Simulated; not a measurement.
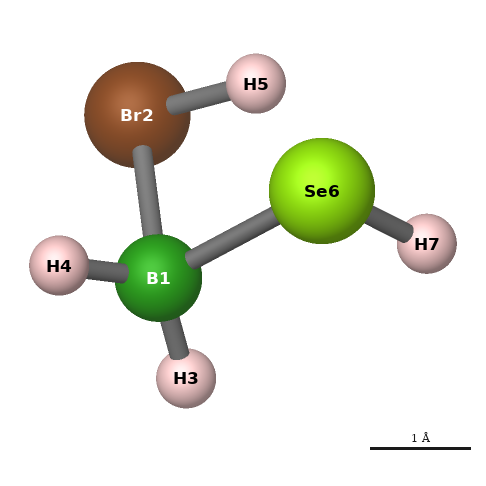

(Drawn from a calculation with the program.)

The view is orthographic, and the bar gives the scale. Geometry: start.

Write Cartesian coordinates in Å in the frame of the picture: x to the right, y up, z towards the viewer, origin at the mean of the atomic positions.

```xyz
7
BBrH4Se
B   -0.62  -0.56   0.10
Br  -0.84   1.07  -1.49
H   -0.35  -1.56  -0.50
H   -1.62  -0.43   0.77
H    0.35   1.39  -0.28
Se   1.01   0.31   1.14
H    2.06  -0.22   0.25
```

Run time: the PBE0-D4/def2-SVP run behind this (7 atoms in its input) took 36 s of wall time on 4 threads of Arm Neoverse V2. The host was shared with other jobs. The program was a development build.
